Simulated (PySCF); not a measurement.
**C₆H₃ClO₂S: density, localisation and related maps**

Input

```
{"job": {"kind": "nmr", "xc": "PBE0", "basis": "pcSseg-1"}, "charge": 0, "multiplicity": 1}
O      3.210219     0.589740     1.386907
C      2.701602     0.165619     0.382473
C      1.271403     0.064306     0.146439
C      0.644642    -0.415461    -0.988220
C     -0.743682    -0.378265    -0.895204
C     -1.177305     0.131653     0.313976
C     -2.520708     0.335371     0.800555
O     -2.854117     0.780032     1.852240
Cl    -3.749751    -0.165676    -0.377141
S      0.139072     0.569659     1.347504
H      3.307238    -0.193724    -0.472416
H      1.181545    -0.777342    -1.846799
H     -1.414544    -0.705426    -1.668044
```

Command:

```sh
OMP_NUM_THREADS=1 python probes_run.py task.json out
```

Geometry: GFN2-xTB.

The calculation used PySCF, PBE0/pcSseg-1, SCF density, gas phase, non-relativistic.

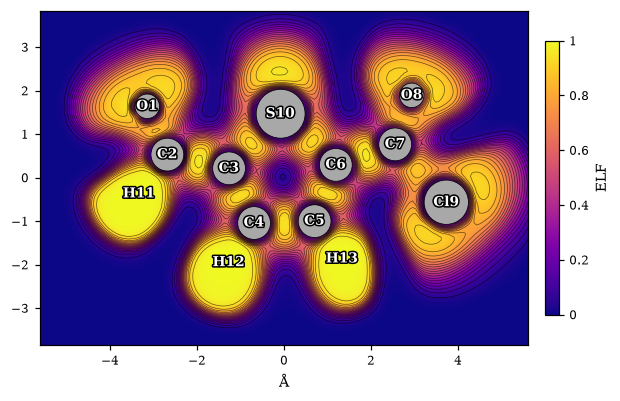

Figure 1. ELF on the molecular plane. Grey discs cover the atomic cores.

> What does the map show?

Atoms in the plane: O, C, Cl, S and H. C–O (1.19 Å): the ELF peaks at about 0.85 between the atoms: a multiple bond. C–C (1.38 Å): the ELF peaks at about 0.95 between the atoms (a covalent bond). C–S (1.73 Å): the ELF peaks at about 0.90 between the atoms: localised, covalent bonding. C–Cl (1.77 Å): the ELF peaks at about 0.90 between the atoms: localised, covalent bonding. C–H (1.07 Å): the ELF climbs to about 1 towards the hydrogen, as it does in any bond to H: an ordinary covalent bond to hydrogen. The ELF also peaks beside Cl9, O1, O8 and S10, away from the bonds: lone-pair regions.

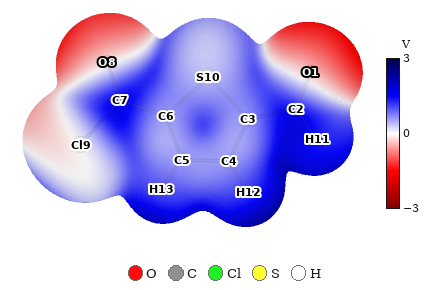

Figure 2. The electrostatic potential painted on the density surface at 0.004 e/bohr³, seen across its widest extent; the colour scale runs from red (negative) to blue (positive).

> Where is the surface potential most negative and most positive?

The most negative region (about −1.5 V) lies over O1, the most positive (about +2.2 V) over H12. Cl9 shows a σ-hole: about +0.9 V at the tip opposite its bond, against about +0.4 V on its flanks. O1 is a likely acceptor of a hydrogen bond.

> How polar is the molecule by this calculation?

Its dipole moment is 4.44 D.

Timing: the PBE0/pcSseg-1 NMR shielding run behind this (13 atoms in its input) needed 42 s of wall time on one thread of Arm Neoverse V1, with a peak memory of 0.92 GiB. The host was shared with other jobs, which can slow a run.
